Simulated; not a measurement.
System: Al wire along [110], 7 atoms a period.

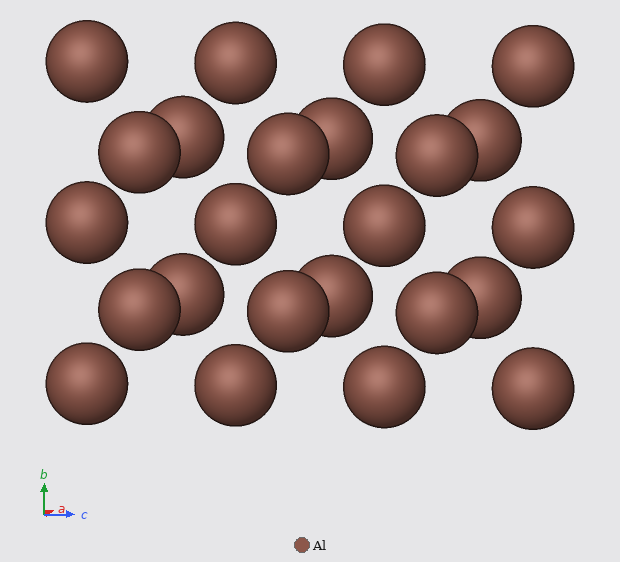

The structure (aluminium brown). 1×1×3 cells are drawn. Some periodic images of atoms are drawn too.

The cell holds 7 atoms: 7 Al. Its edges and angles: a = 10.840 Å, b = 12.513 Å, c = 2.602 Å, α = 90.0°, β = 90.0°, γ = 90.0°. Vacuum lies along a and b. The structure's axis is c.

```
Al
1.0
    10.84000    0.00000    0.00000
     0.00000   12.51300    0.00000
     0.00000    0.00000    2.60213
Al
7
Direct
  0.50000 0.27769 0.00000
  0.50000 0.50002 0.00000
  0.30165 0.39148 0.50000
  0.30165 0.60855 0.50000
  0.69835 0.39148 0.50000
  0.69835 0.60855 0.50000
  0.50000 0.72234 0.00000
```

Level of theory: DFT PBE, plane waves, PAW; bands of a perfect wire; PAW set soft_1. Settings: cutoff 420 eV, 1×1×31 k-mesh, smearing width 0.05 eV, PAW set soft 1.

**Question.** Give the electronic bands at this level of theory.

The cell holds 21 valence electrons, an odd number, so without spin polarisation at least one band is left partly filled and the system must be a metal. Of the bands kept, 3 cross the Fermi level on this path.

Electronic bands along the path, in eV, zero at the Fermi level:

```
point  band 7  band 8  band 9  band 10  band 11  band 12  band 13  band 14
    Γ   -3.72   -2.87   -2.56    -2.06    -0.89    -0.43     0.80     0.94
    Z   -1.53   -1.50   -0.13    -0.01     0.09     0.48     1.39     1.82
```

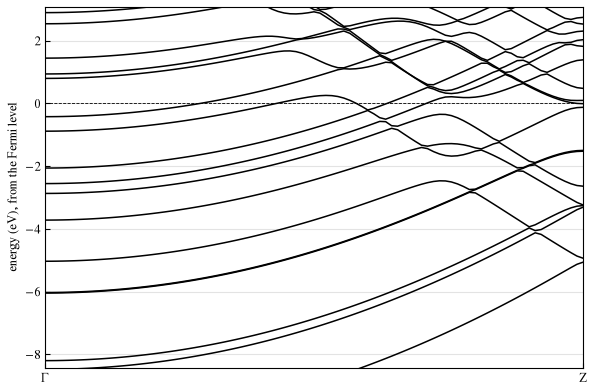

Electronic bands along the path.

Cost of the run (SCF, bands and DOS, PBE, Al, 7 atoms, k-mesh 1×1×31, cutoff 420 eV): 6 s of wall time on 4 threads of Arm Neoverse V2, shared host.

[Logs are printed without paths, hosts, clocks, repeated set-up lines and the standing remarks that a program may print on its own settings, such as how far it seeks lower states.]

[Hosts, paths, dates, database ids (printed as entryN), source tags and the programs' standing remarks are cut or masked in the printed files.]
